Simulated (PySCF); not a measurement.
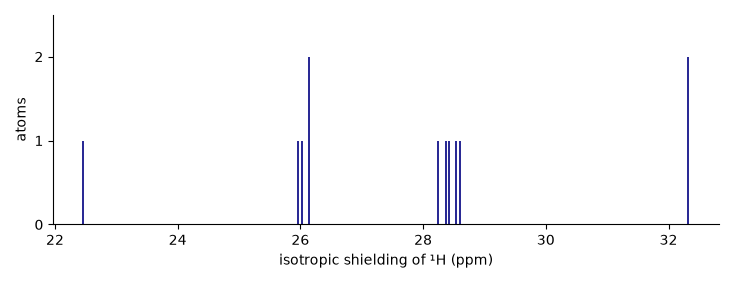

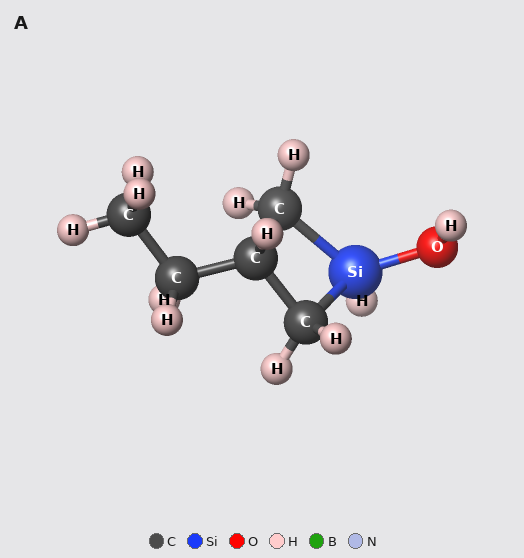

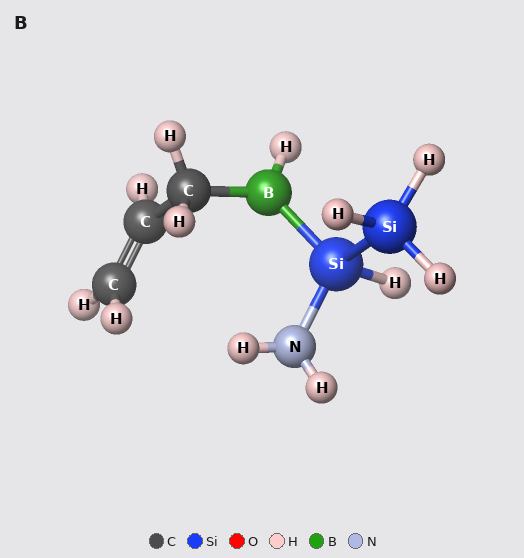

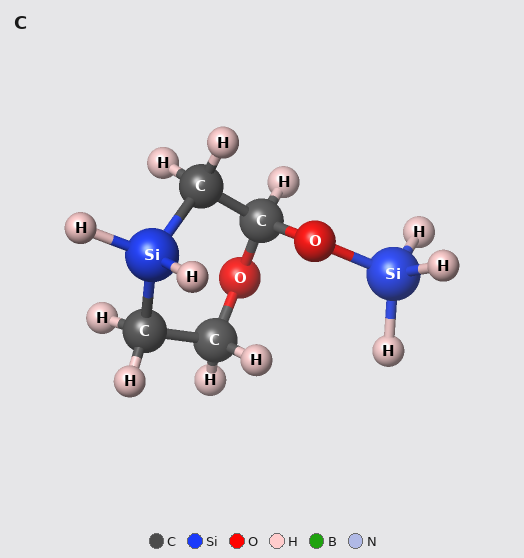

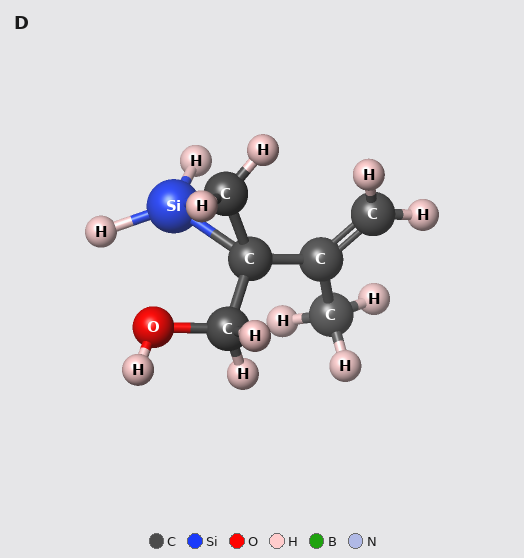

The sticks are computed shieldings of one of the molecules, for one fixed geometry (GFN2-xTB) with near-equal lines merged to their mean. Low shielding means a high chemical shift. Method: GIAO PBE0/pcSseg-1 NMR shielding, non-relativistic, gas phase (PySCF 2.14.0).

**Match the spectrum to a structure.**

B, `C=CCB[Si@H](N)[SiH3]`. Its 12 H atoms give lines at 22.46, 25.95, 26.03, 26.14 (2 atoms), 28.25, 28.37, 28.43, 28.53, 28.60, 32.32 (2 atoms) ppm.

The geometry is semi-empirical. Around B, Si such bond lengths and angles can be off by a tenth of an ångström or more and by several degrees, and values that hang on the shape move with them.

Cost: 4 timed runs behind this (PBE0/pcSseg-1 NMR shielding; inputs of 19 to 20 atoms) took 51 to 84 s of wall time each, on one thread of Arm Neoverse N1. The hosts were shared with other jobs, which can slow a run.
